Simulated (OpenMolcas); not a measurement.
# BH (SMILES [BH]): a chain of runs

Aim: the energy (UHF/6-31G**), then the energy (CASSCF(2,2)/6-31G**), then a single-point energy (CASPT2(2,2)/6-31G**), then the energy (SC-NEVPT2(2,2)/6-31G**), then a single-point energy (MRCI(2,2)/6-31G**) of BH. 

The results are computed with OpenMolcas 26.06.

### Step 1. Starting point

BH: 2 atoms, total charge 0, spin state singlet. As SMILES, `[BH]`. The B1–H2 distance was set to 1.540 Å, away from the relaxed value.

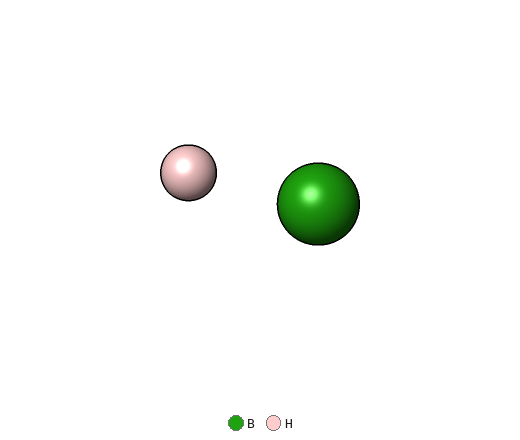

The structure, seen from a chosen angle (boron green, hydrogen pink).

### Step 2. A single-point energy at UHF/6-31G(d,p) (spherical functions) (run 1)

step1.inp

```
&gateway
  baslib
  $CurrDir
  basisset
  B.6-31Gss....
  B1 0.000000 0.000000 -0.308100 angstrom
  End of Basis
  basisset
  H.6-31Gss....
  H2 0.000000 0.000000 1.232400 angstrom
  End of Basis

&seward

&scf
  uhf
  scramble
  0.25
  prorbitals
  1 1
```

The basis set 6-31G** is read from a file made from the Basis Set Exchange's data (not shown).

Launch:

```sh
$ export MOLCAS_MEM=1860
$ pymolcas step1.inp > step1.log
```

Standard output:

```text
--- Start Module: gateway ---
[...]
--- Stop Module: gateway /rc=_RC_ALL_IS_WELL_ ---
--- Start Module: seward ---
[...]
      Basis functions           19
--- Stop Module: seward /rc=_RC_ALL_IS_WELL_ ---
--- Start Module: scf ---
[...]
       Convergence after  26 Iterations
[...]
::    Total SCF energy                                -25.0998597161
[...]
      Total spin, S                                     0.2975639951
[...]
      Total electronic charge=    6.000000
      Total            charge=   -0.000000
[...]
      Dipole Moment (debye):
      Origin of the operator (angstrom)=    0.0000    0.0000   -0.1789
                   X= -9.0126E-07               Y=  1.7127E-05               Z=  1.7114E-01           Total=  1.7114E-01
      Quadrupole Moment (debye*angstrom):
[...]
--- Stop Module: scf /rc=_RC_ALL_IS_WELL_ ---
[...]
```

Run time: 2 s. Hardware: 1 thread of Arm Neoverse V1, shared host; peak memory 0.37 GiB.

### Step 3. A single-point energy at CASSCF(2,2)/6-31G(d,p) (spherical functions) (run 2)

step2.inp

```
&gateway
  baslib=$CurrDir
  basisset
  B.6-31Gss....
  B1 0.000000 0.000000 -0.308100 angstrom
  End of Basis
  basisset
  H.6-31Gss....
  H2 0.000000 0.000000 1.232400 angstrom
  End of Basis

&seward

&rasscf
  fileorb=$CurrDir/step1.UnaOrb
  spin=1
  nactel=2 0 0
  inactive=2
  ras2=2
  orblisting=Nothing
```

The basis set 6-31G** is read from a file made from the Basis Set Exchange's data (not shown).

Launch:

```sh
$ export MOLCAS_MEM=1860
$ pymolcas step2.inp > step2.log
```

Standard output:

```text
--- Start Module: gateway ---
[...]
--- Stop Module: gateway /rc=_RC_ALL_IS_WELL_ ---
--- Start Module: seward ---
[...]
      Basis functions           19
--- Stop Module: seward /rc=_RC_ALL_IS_WELL_ ---
--- Start Module: rasscf ---
[...]
      Number of active orbitals                  2
[...]
      Spin quantum number                      0.0
[...]
      Active orbitals                            2
[...]
      Number of CSFs                             3
[...]
      Number of root(s) required                 1
[...]
      Convergence after 11 iterations
[...]
      printout of CI-coefficients larger than  0.05 for root  1
      energy=     -25.117179
      conf/sym  11     Coeff  Weight
             1  20   0.97726 0.95503
             3  02  -0.21206 0.04497
      Natural orbitals and occupation numbers for root  1
      sym 1:   1.910058   0.089942
      ************************************************************************************************************************
      *                                                    Final results                                                     *
[...]
::    RASSCF root number  1 Total energy:    -25.11717909
[...]
      Total electronic charge=    6.000000
      Total            charge=   -0.000000
[...]
      Dipole Moment (debye):
      Origin of the operator (angstrom)=    0.0000    0.0000   -0.1789
                   X= -9.3558E-08               Y=  1.4708E-06               Z=  1.8681E-01           Total=  1.8681E-01
      Quadrupole Moment (debye*angstrom):
[...]
--- Stop Module: rasscf /rc=_RC_ALL_IS_WELL_ ---
[...]
```

Run time: 1.7 s. Hardware: 1 thread of Arm Neoverse V1, shared host; peak memory 0.37 GiB.

### Step 4. The energy at CASPT2(2,2)/6-31G(d,p) (spherical functions) (run 3)

step3.inp

```
&GATEWAY
 BasLib=$CurrDir
 BasisSet
 B.6-31Gss....
 B1 0.000000 0.000000 -0.308100 angstrom
 End of Basis
 BasisSet
 H.6-31Gss....
 H2 0.000000 0.000000 1.232400 angstrom
 End of Basis

&SEWARD

&RASSCF
 FileOrb=$CurrDir/step2.RasOrb
 Spin=1
 Nactel=2 0 0
 Inactive=2
 Ras2=2
 OrbListing=Nothing

&CASPT2
 Imaginary=0.1
 Frozen=1
```

The basis set 6-31G** is read from a file made from the Basis Set Exchange's data (not shown).

Launch:

```sh
$ export MOLCAS_MEM=1860
$ pymolcas step3.inp > step3.log
```

Standard output:

```text
--- Start Module: gateway ---
[...]
--- Stop Module: gateway /rc=_RC_ALL_IS_WELL_ ---
[...]
      Basis functions           19
[...]
--- Start Module: rasscf ---
[...]
      Number of active orbitals                  2
[...]
      Spin quantum number                      0.0
[...]
      Active orbitals                            2
[...]
      Number of CSFs                             3
[...]
      Number of root(s) required                 1
[...]
      Convergence after  4 iterations
[...]
      printout of CI-coefficients larger than  0.05 for root  1
      energy=     -25.117179
      conf/sym  11     Coeff  Weight
             1  20   0.97726 0.95503
             3  02  -0.21206 0.04497
      Natural orbitals and occupation numbers for root  1
      sym 1:   1.910058   0.089942
      ************************************************************************************************************************
      *                                                    Final results                                                     *
[...]
::    RASSCF root number  1 Total energy:    -25.11717909
[...]
      Total electronic charge=    6.000000
      Total            charge=   -0.000000
[...]
      Dipole Moment (debye):
      Origin of the operator (angstrom)=    0.0000    0.0000   -0.1789
                   X= -3.3191E-08               Y=  5.2203E-07               Z=  1.8682E-01           Total=  1.8682E-01
      Quadrupole Moment (debye*angstrom):
[...]
--- Stop Module: rasscf /rc=_RC_ALL_IS_WELL_ ---
--- Start Module: caspt2 ---
[...]
 ###    WARNING: User changed nr of frozen orbitals.                         ###
 ###############################################################################
[...]
      E2 (Variational):          -0.0468557703
      Total energy:             -25.1640348561
[...]
      Reference weight:           0.97743
[...]
::    CASPT2 Root  1     Total energy:    -25.16403486
[...]
--- Stop Module: caspt2 /rc=_RC_ALL_IS_WELL_ ---
[...]
```

Run time: 1.6 s. Hardware: 1 thread of Arm Neoverse V1, shared host; peak memory 0.37 GiB.

### Step 5. A single-point energy at SC-NEVPT2(2,2)/6-31G(d,p) (spherical functions) (run 4)

step4.inp

```
&GATEWAY
  BASLIB=$CurrDir
  BASISSET
  B.6-31Gss....
  B1 0.000000 0.000000 -0.308100 angstrom
  End of Basis
  BASISSET
  H.6-31Gss....
  H2 0.000000 0.000000 1.232400 angstrom
  End of Basis

&SEWARD

&RASSCF
  FILEORB=$CurrDir/step2.RasOrb
  SPIN=1
  NACTEL=2 0 0
  INACTIVE=2
  RAS2=2
  ORBLISTING=Nothing

&CASPT2
  SC-NEVPT2
  FROZEN=1
```

The basis set 6-31G** is read from a file made from the Basis Set Exchange's data (not shown).

Launch:

```sh
$ export MOLCAS_MEM=1860
$ pymolcas step4.inp > step4.log
```

Standard output:

```text
--- Start Module: gateway ---
[...]
--- Stop Module: gateway /rc=_RC_ALL_IS_WELL_ ---
[...]
      Basis functions           19
[...]
--- Start Module: rasscf ---
[...]
      Number of active orbitals                  2
[...]
      Spin quantum number                      0.0
[...]
      Active orbitals                            2
[...]
      Number of CSFs                             3
[...]
      Number of root(s) required                 1
[...]
      Convergence after  4 iterations
[...]
      printout of CI-coefficients larger than  0.05 for root  1
      energy=     -25.117179
      conf/sym  11     Coeff  Weight
             1  20   0.97726 0.95503
             3  02  -0.21206 0.04497
      Natural orbitals and occupation numbers for root  1
      sym 1:   1.910058   0.089942
      ************************************************************************************************************************
      *                                                    Final results                                                     *
[...]
::    RASSCF root number  1 Total energy:    -25.11717909
[...]
      Total electronic charge=    6.000000
      Total            charge=   -0.000000
[...]
      Dipole Moment (debye):
      Origin of the operator (angstrom)=    0.0000    0.0000   -0.1789
                   X= -3.3191E-08               Y=  5.2203E-07               Z=  1.8682E-01           Total=  1.8682E-01
      Quadrupole Moment (debye*angstrom):
[...]
--- Stop Module: rasscf /rc=_RC_ALL_IS_WELL_ ---
--- Start Module: caspt2 ---
[...]
 ###    WARNING: User changed nr of frozen orbitals.                         ###
 ###############################################################################
[...]
      E2 (Variational):          -0.0433963584
[...]
      E2 (Variational):          -0.0433947788
      Total energy:             -25.1605738646
[...]
      Reference weight:           0.98120
[...]
::    SC-NEVPT2 Root  1     Total energy:    -25.16057386
[...]
--- Stop Module: caspt2 /rc=_RC_ALL_IS_WELL_ ---
[...]
```

Wall time 1.6 s (1 thread of Arm Neoverse V1, shared host); peak memory 0.37 GiB.

### Step 6. A single-point energy at MRCI(2,2)/6-31G(d,p) (spherical functions) (run 5)

step5.inp

```
>>> EXPORT MOLCAS_PRINT=2

&gateway
 baslib=$CurrDir
 basisset
 B.6-31Gss....
 B1 0.000000 0.000000 -0.308100 angstrom
 End of Basis
 basisset
 H.6-31Gss....
 H2 0.000000 0.000000 1.232400 angstrom
 End of Basis

&seward

&rasscf
 fileorb=$CurrDir/step2.RasOrb
 spin=1
 nactel=2 0 0
 inactive=2
 ras2=2
 orblisting=Nothing

&motra
 lumorb
 frozen=1

&guga
 electrons=4
 spin=1
 inactive=1
 active=2
 ciall=1

&mrci
 sdci
```

The basis set 6-31G** is read from a file made from the Basis Set Exchange's data (not shown).

Launch:

```sh
$ export MOLCAS_MEM=1860
$ pymolcas step5.inp > step5.log
```

Standard output:

```text
--- Start Module: gateway ---
[...]
--- Stop Module: gateway /rc=_RC_ALL_IS_WELL_ ---
[...]
      Basis functions           19
[...]
      Number of active orbitals                  2
[...]
      Spin quantum number                      0.0
[...]
      Active orbitals                            2
[...]
      Number of CSFs                             3
[...]
      Number of root(s) required                 1
[...]
      Convergence after  4 iterations
[...]
      printout of CI-coefficients larger than  0.05 for root  1
      energy=     -25.117179
      conf/sym  11     Coeff  Weight
             1  20   0.97726 0.95503
             3  02  -0.21206 0.04497
      Natural orbitals and occupation numbers for root  1
      sym 1:   1.910058   0.089942
      ************************************************************************************************************************
      *                                                    Final results                                                     *
[...]
::    RASSCF root number  1 Total energy:    -25.11717909
[...]
      Dipole Moment (debye):
      Origin of the operator (angstrom)=    0.0000    0.0000   -0.1789
                   X= -3.3191E-08               Y=  5.2203E-07               Z=  1.8682E-01           Total=  1.8682E-01
      Quadrupole Moment (debye*angstrom):
[...]
      *** WARNING: Default frozen orbitals is overwritten by user input.
      *** Default values:   1
[...]
--- Start Module: guga ---
[...]
--- Stop Module: guga /rc=_RC_ALL_IS_WELL_ ---
--- Start Module: mrci ---
[...]
       (But an ACPF correction will be computed)
       USE THE DEFAULT ACPF G-VALUE GFAC=  0.50000000000000000
[...]
                      CI ENERGY:   -25.18368105
[...]
                ACPF CORRECTION:    -0.00205040
[...]
      Total electronic charge=    6.000000
      Total            charge=    0.000000
[...]
     ACPF CORRECTION:     -0.00205040
[...]
  CI State   1     Total energy:    -25.18368105     QDav:     -0.00423126     QACPF:     -0.00205040
[...]
--- Stop Module: mrci /rc=_RC_ALL_IS_WELL_ ---
[...]
```

It took 1.7 s on 1 thread of Arm Neoverse V1, shared host; peak memory 0.37 GiB.

### Step 7. Outcome

```
                                                     quantity         value
                             run 1, UHF/6-31G**: total energy  -25.09986 Eh
                            run 1, UHF/6-31G**: dipole moment        0.17 D
                              run 1, UHF/6-31G**: HOMO energy      -9.76 eV
                              run 1, UHF/6-31G**: LUMO energy       2.05 eV
                            run 1, UHF/6-31G**: HOMO–LUMO gap      11.81 eV
                                     run 1, UHF/6-31G**: ⟨S²⟩         0.386
                     run 2, CASSCF(2,2)/6-31G**: total energy  -25.11718 Eh
   run 2, CASSCF(2,2)/6-31G**: dipole moment (CASSCF density)        0.19 D
                     run 3, CASPT2(2,2)/6-31G**: total energy  -25.16403 Eh
   run 3, CASPT2(2,2)/6-31G**: dipole moment (CASSCF density)        0.19 D
                  run 4, SC-NEVPT2(2,2)/6-31G**: total energy  -25.16057 Eh
run 4, SC-NEVPT2(2,2)/6-31G**: dipole moment (CASSCF density)        0.19 D
                       run 5, MRCI(2,2)/6-31G**: total energy  -25.18368 Eh
     run 5, MRCI(2,2)/6-31G**: dipole moment (CASSCF density)        0.19 D
```

In words: ⟨S²⟩ (run 1, UHF/6-31G**) is 0.39 where a pure singlet has 0.00: the reference is spin-contaminated.
